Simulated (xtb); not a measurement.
**Run report: GeNH2Cl (charge +1), geometry relaxation (part 1 of 4)**

System: GeNH2Cl, charge +1, multiplicity 2.
Method: GFN2-xTB, ddCOSMO solvent aniline (xtb 6.7.1).

The geometry comes from this level: RDKit embedding + UFF.

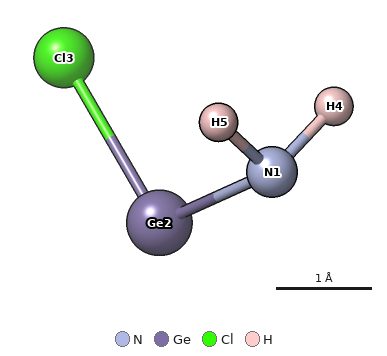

Fig. 1: The structure as given in the input (ball-and-stick view, seen at a tilt; atoms are numbered from 1 in the order of the input). Sticks mark near contacts.

**Input file**
```python
from pathlib import Path
import subprocess as sp
from rdkit import Chem
from rdkit.Chem import AllChem

smiles = "[NH2][Ge][Cl]"
m = Chem.AddHs(Chem.MolFromSmiles(smiles))
params = AllChem.ETKDGv3()
params.randomSeed = 172
AllChem.EmbedMolecule(m, params)
AllChem.UFFOptimizeMolecule(m)
Path("embedded.xyz").write_text(Chem.MolToXYZBlock(m))

cmd = ["xtb", "embedded.xyz", "--chrg", "1", "-u", "1", "-o", "normal", "--molden", "--cosmo", "aniline"]
with open("xtb.out", "w") as log:
    sp.run(cmd, stdout=log, stderr=sp.DEVNULL)
print(open("xtb.out").read())
```

**File embedded.xyz**
```
5

N     -0.945692   -0.106387   -0.282662
Ge     0.755843   -0.777340   -0.644040
Cl     2.206457    0.212111    0.623072
H     -1.116795   -0.254476    0.736951
H     -0.899814    0.926093   -0.433321
```

Run on 1 thread of Intel Xeon (Sapphire Rapids), 16 GiB of memory available, shared host.

Run as:
```bash
python calc.py
```

**What the program printed**
```
* xtb version 6.7.1
   ID    Z sym.   atoms
    1    7 N      1
    2   32 Ge     2
    3   17 Cl     3
    4    1 H      4, 5

           -------------------------------------------------
          |                Calculation Setup                |
           -------------------------------------------------

          program call               : xtb embedded.xyz --chrg 1 -u 1 -o normal --molden --cosmo aniline
          coordinate file            : embedded.xyz
          omp threads                :                     1

           -------------------------------------------------
          |                 G F N 2 - x T B                 |
           -------------------------------------------------

      * Hamiltonian:
        H0-scaling (s, p, d)           1.850000    2.230000    2.230000
        zeta-weighting                 0.500000
      * Dispersion:
        s8                             2.700000
        a1                             0.520000
        a2                             5.000000
        s9                             5.000000
      * Repulsion:
        kExp                           1.500000    1.000000
        rExp                           1.000000
      * Coulomb:
        alpha                          2.000000
        third order                    shell-resolved
        anisotropic                    true
        a3                             3.000000
        a5                             4.000000
        cn-shift                       1.200000
        cn-exp                         4.000000
        max-rad                        5.000000

      * Solvation model:               COSMO
        Solvent                        aniline
        Parameter file                 internal GFN2-xTB/ALPB+COSMO
        Dielectric constant                6.8882E+00
        Reference state                gsolv [1 M gas/solution]
        Free energy shift                  0.0000E+00 Eh       0.0000E+00 kcal/mol
        Temperature                        2.9815E+02 K
        Density                            1.0200E+00 kg/L
        Solvent mass                       9.3130E+01 g/mol
        vdW Radii scaling                  1.0000E+00
        Surface tension                    1.0000E-05 Eh       1.5569E+01 dyn/cm
        Grid points                               230 per atom

          ...................................................
          :                      SETUP                      :
          :.................................................:
          :  # basis functions                  26          :
          :  # atomic orbitals                  24          :
          :  # shells                           10          :
          :  # electrons                        17          :
          :  max. iterations                   250          :
          :  Hamiltonian                  GFN2-xTB          :
          :  restarted?                      false          :
          :  GBSA solvation                   true          :
          :  PC potential                    false          :
          :  electronic temp.          300.0000000     K    :
          :  accuracy                    1.0000000          :
          :  -> integral cutoff          0.2500000E+02      :
          :  -> integral neglect         0.1000000E-07      :
          :  -> SCF convergence          0.1000000E-05 Eh   :
          :  -> wf. convergence          0.1000000E-03 e    :
          :  Broyden damping             0.4000000          :
          :  net charge                          1          :
          :  unpaired electrons                  1          :
          ...................................................

 iter      E             dE          RMSdq      gap      omega  full diag
   1     -6.0310970 -0.603110E+01  0.323E+01    0.62       0.0  T
   2     -7.2926030 -0.126151E+01  0.270E+01    1.16       1.0  T
   3     -9.8197077 -0.252710E+01  0.950E+00    4.70       1.0  T
   4     -9.7178255  0.101882E+00  0.990E+00    4.83       1.0  T
   5     -9.7403928 -0.225673E-01  0.819E+00    5.02       1.0  T
   6    -10.0837674 -0.343375E+00  0.269E+00    4.12       1.0  T
   7    -10.0780033  0.576413E-02  0.299E+00    4.16       1.0  T
   8    -10.0824557 -0.445240E-02  0.307E+00    3.96       1.0  T
   9    -10.0922434 -0.978778E-02  0.224E+00    3.99       1.0  T
  10    -10.0978697 -0.562628E-02  0.223E+00    3.90       1.0  T
  11    -10.0982551 -0.385398E-03  0.222E+00    3.86       1.0  T
  12    -10.1031794 -0.492428E-02  0.110E+00    3.85       1.0  T
  13    -10.1021717  0.100768E-02  0.914E-01    3.78       1.0  T
  14    -10.1035876 -0.141584E-02  0.554E-01    3.79       1.0  T
  15    -10.1039854 -0.397823E-03  0.784E-01    3.79       1.0  T
  16    -10.1039271  0.583264E-04  0.783E-01    3.81       1.0  T
  17    -10.1036455  0.281572E-03  0.773E-02    3.80       1.0  T
  18    -10.1037072 -0.616964E-04  0.546E-02    3.80       1.0  T
  19    -10.1035516  0.155575E-03  0.316E-02    3.80       1.4  T
  20    -10.1035693 -0.176956E-04  0.236E-02    3.80       1.9  T
  21    -10.1035888 -0.194730E-04  0.129E-02    3.80       3.5  T
  22    -10.1036083 -0.195350E-04  0.120E-02    3.80       3.7  T
  23    -10.1036010  0.733872E-05  0.306E-03    3.80      14.6  T
  24    -10.1035971  0.388830E-05  0.179E-03    3.80      24.9  T
  25    -10.1035949  0.217427E-05  0.136E-03    3.80      32.9  T
  26    -10.1035959 -0.959589E-06  0.881E-04    3.80      50.7  T
  27    -10.1035967 -0.800568E-06  0.475E-04    3.80      94.2  T

   *** convergence criteria satisfied after 27 iterations ***

         #    Occupation            Energy/Eh            Energy/eV
      -------------------------------------------------------------
         1        2.0000           -1.1099597             -30.2035
       ...           ...                  ...                  ...
         3        2.0000           -0.6549382             -17.8218
         4        2.0000           -0.5780597             -15.7298
         5        2.0000           -0.5552906             -15.1102
         6        2.0000           -0.5274076             -14.3515
         7        2.0000           -0.5194843             -14.1359
         8        1.9714           -0.4907248             -13.3533
         9        1.0286           -0.4840235             -13.1709 (HOMO)
        10                         -0.3442419              -9.3673 (LUMO)
        11                         -0.2290959              -6.2340
        12                         -0.2041934              -5.5564
        13                         -0.1068324              -2.9071
        14                         -0.0690106              -1.8779
       ...                                ...                  ...
        24                          0.8277998              22.5256
      -------------------------------------------------------------
                  HL-Gap            0.1397816 Eh            3.8037 eV
             Fermi-level           -0.4507534 Eh          -12.2656 eV

 SCC (total)                   0 d,  0 h,  0 min,  0.056 sec
 SCC setup                      ...        0 min,  0.000 sec (  0.422%)
 Dispersion                     ...        0 min,  0.000 sec (  0.028%)
 classical contributions        ...        0 min,  0.000 sec (  0.018%)
 integral evaluation            ...        0 min,  0.000 sec (  0.874%)
 iterations                     ...        0 min,  0.052 sec ( 93.214%)
 molecular gradient             ...        0 min,  0.002 sec (  3.459%)
 printout                       ...        0 min,  0.001 sec (  1.969%)

         :::::::::::::::::::::::::::::::::::::::::::::::::::::
         ::                     SUMMARY                     ::
         :::::::::::::::::::::::::::::::::::::::::::::::::::::
         :: total energy             -10.068820468862 Eh    ::
         :: total w/o Gsasa/hb       -10.056387621788 Eh    ::
         :: gradient norm              0.018976782734 Eh/a0 ::
         :: HOMO-LUMO gap              3.803650492328 eV    ::
         ::.................................................::
         :: SCC energy               -10.103596498852 Eh    ::
         :: -> isotropic ES            0.086774323521 Eh    ::
         :: -> anisotropic ES         -0.011071513986 Eh    ::
         :: -> anisotropic XC          0.003225594827 Eh    ::
         :: -> dispersion             -0.002240101815 Eh    ::
         :: -> Gsolv                  -0.096619376929 Eh    ::
         ::    -> Gelec               -0.084186529855 Eh    ::
         ::    -> Gsasa               -0.012432847074 Eh    ::
         ::    -> Ghb                  0.000000000000 Eh    ::
         ::    -> Gshift               0.000000000000 Eh    ::
         :: repulsion energy           0.034776029989 Eh    ::
         :: add. restraining           0.000000000000 Eh    ::
         :: total charge               1.000000000000 e     ::
         :::::::::::::::::::::::::::::::::::::::::::::::::::::

      -----------------------------------------------------------
     |                   =====================                   |
     |                        A N C O P T                        |
     |                   =====================                   |
     |               Approximate Normal Coordinate               |
     |                Rational Function Optimizer                |
      -----------------------------------------------------------
      -----------------------------------------------------------
     |                   =====================                   |
     |                        A N C O P T                        |
     |                   =====================                   |
     |               Approximate Normal Coordinate               |
     |                Rational Function Optimizer                |
      -----------------------------------------------------------

          ...................................................
          :                      SETUP                      :
          :.................................................:
          :   optimization level            normal          :
          :   max. optcycles                   200          :
          :   ANC micro-cycles                  20          :
          :   degrees of freedom                 9          :
          :.................................................:
          :   RF solver                   davidson          :
          :   write xtbopt.log                true          :
          :   linear?                        false          :
          :   energy convergence         0.5000000E-05 Eh   :
          :   grad. convergence          0.1000000E-02 Eh/α :
          :   maxmium RF displ.          1.0000000          :
          :   Hlow (freq-cutoff)         0.1000000E-01      :
          :   Hmax (freq-cutoff)         5.0000000          :
          :   S6 in model hess.         20.0000000          :
          ...................................................

generating ANC from exact Hessian ...
Using Lindh-Hessian (1995)
 Shifting diagonal of input Hessian by    7.6425117421859770E-003
 Lowest  eigenvalues of input Hessian
    0.000000    0.000000    0.000000    0.000000    0.000000    0.000000
    0.010000    0.012318    0.068943    0.085577    0.169491    0.192027
    0.589360    1.014161    1.149230
 Highest eigenvalues
    0.085577    0.169491    0.192027    0.589360    1.014161    1.149230

........................................................................
.............................. CYCLE    1 ..............................
........................................................................

 iter      E             dE          RMSdq      gap      omega  full diag
   1    -10.1035975 -0.101036E+02  0.612E-05    3.80       0.0  T
   2    -10.1035979 -0.374990E-06  0.113E-04    3.80     397.4  T
   3    -10.1035976  0.345089E-06  0.378E-05    3.80    1183.4  T
     SCC iter.                  ...        0 min,  0.005 sec
     gradient                   ...        0 min,  0.002 sec
 * total energy  :   -10.0688214 Eh     change       -0.9098901E-06 Eh
   gradient norm :     0.0189723 Eh/α   predicted     0.0000000E+00 (-100.00%)
   displ. norm   :     0.2623713 α      lambda       -0.1925928E-02
   maximum displ.:     0.2471826 α      in ANC's #2, #4, #6, ...

........................................................................
.............................. CYCLE    2 ..............................
........................................................................

 iter      E             dE          RMSdq      gap      omega  full diag
   1    -10.1069768 -0.101070E+02  0.158E+00    3.76       0.0  T
   2    -10.0936636  0.133132E-01  0.164E+00    3.68       1.0  T
   3    -10.1049518 -0.112882E-01  0.129E+00    3.82       1.0  T
   4    -10.1069684 -0.201660E-02  0.750E-01    3.75       1.0  T
   5    -10.1068936  0.747700E-04  0.438E-01    3.75       1.0  T
   6    -10.1068751  0.185224E-04  0.405E-01    3.75       1.0  T
   7    -10.1065611  0.313954E-03  0.107E-01    3.75       1.0  T
   8    -10.1065360  0.251055E-04  0.774E-02    3.75       1.0  T
   9    -10.1063994  0.136626E-03  0.129E-02    3.75       3.5  T
  10    -10.1063774  0.220055E-04  0.252E-02    3.75       1.8  T
  11    -10.1064205 -0.431502E-04  0.126E-03    3.75      35.6  T
  12    -10.1064157  0.486623E-05  0.134E-03    3.75      33.3  T
  13    -10.1064145  0.120837E-05  0.198E-03    3.75      22.6  T
  14    -10.1064174 -0.297402E-05  0.352E-04    3.75     126.9  T
  15    -10.1064190 -0.151523E-05  0.473E-04    3.75      94.5  T
  16    -10.1064179  0.105880E-05  0.863E-05    3.75     518.2  T
  17    -10.1064180 -0.139570E-06  0.621E-06    3.75    7201.8  T
  18    -10.1064180 -0.345475E-08  0.345E-06    3.75   12954.8  T
     SCC iter.                  ...        0 min,  0.029 sec
     gradient                   ...        0 min,  0.002 sec
 * total energy  :   -10.0701233 Eh     change       -0.1301919E-02 Eh
   gradient norm :     0.0101165 Eh/α   predicted    -0.1029256E-02 ( -20.94%)
   displ. norm   :     0.1661813 α      lambda       -0.4897409E-03
   maximum displ.:     0.1594449 α      in ANC's #2, #4, #8, ...

........................................................................
.............................. CYCLE    3 ..............................
........................................................................

 iter      E             dE          RMSdq      gap      omega  full diag
   1    -10.1083877 -0.101084E+02  0.973E-01    3.72       0.0  T
   2    -10.1023224  0.606534E-02  0.991E-01    3.67       1.0  T
   3    -10.1078840 -0.556166E-02  0.846E-01    3.75       1.0  T
   4    -10.1083751 -0.491010E-03  0.398E-01    3.71       1.0  T
   5    -10.1082439  0.131184E-03  0.227E-01    3.71       1.0  T
   6    -10.1081723  0.715688E-04  0.190E-01    3.71       1.0  T
   7    -10.1079931  0.179155E-03  0.503E-02    3.71       1.0  T
   8    -10.1079709  0.222009E-04  0.327E-02    3.71       1.4  T
   9    -10.1079184  0.525393E-04  0.179E-03    3.71      25.0  T
  10    -10.1079118  0.658887E-05  0.387E-03    3.71      11.6  T
  11    -10.1079132 -0.134774E-05  0.228E-03    3.71      19.6  T
  12    -10.1079148 -0.162133E-05  0.109E-03    3.71      41.1  T
  13    -10.1079165 -0.169576E-05  0.203E-04    3.71     220.1  T
  14    -10.1079167 -0.252063E-06  0.516E-05    3.71     867.2  T
  15    -10.1079168 -0.997100E-07  0.259E-05    3.71    1729.3  T
     SCC iter.                  ...        0 min,  0.024 sec
     gradient                   ...        0 min,  0.002 sec
 * total energy  :   -10.0704371 Eh     change       -0.3137780E-03 Eh
   gradient norm :     0.0058166 Eh/α   predicted    -0.2516344E-03 ( -19.80%)
   displ. norm   :     0.0799350 α      lambda       -0.1332582E-03
   maximum displ.:     0.0741525 α      in ANC's #2, #4, #7, ...

........................................................................
.............................. CYCLE    4 ..............................
........................................................................
```

The xtb run behind this (5 atoms in its input) needed 0.69 s of wall time on one thread of Intel Xeon Platinum 8488C (Sapphire Rapids). The machine was shared with other jobs, which can slow a run.
